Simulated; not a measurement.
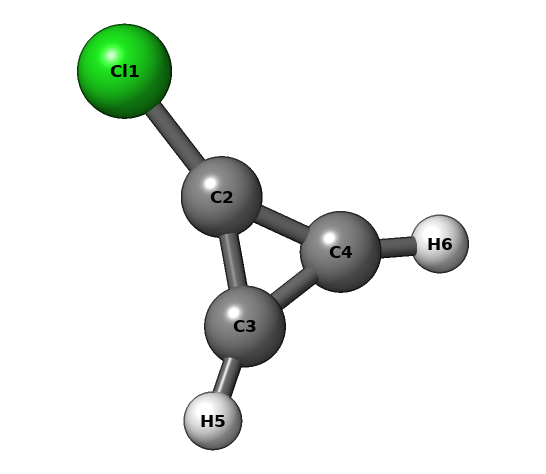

Atoms carry their numbers in the input. The species has charge +1 and is a spin singlet. The geometry was computed by an optimisation with PBE0-D4/def2-TZVP. No frequency run is at hand to confirm it as a minimum.

### Which bond is the longest?

Cl1–C2, 1.622 Å.

### What is the dihedral angle Cl1–C2–C4–C3?

180° in size, that is anti.

A run of the PBE0-D4/def2-TZVP calculation behind this (6 atoms in its input) took 14 s on 2 threads of Arm Neoverse V2. The host was shared with other jobs. The program was a development build.
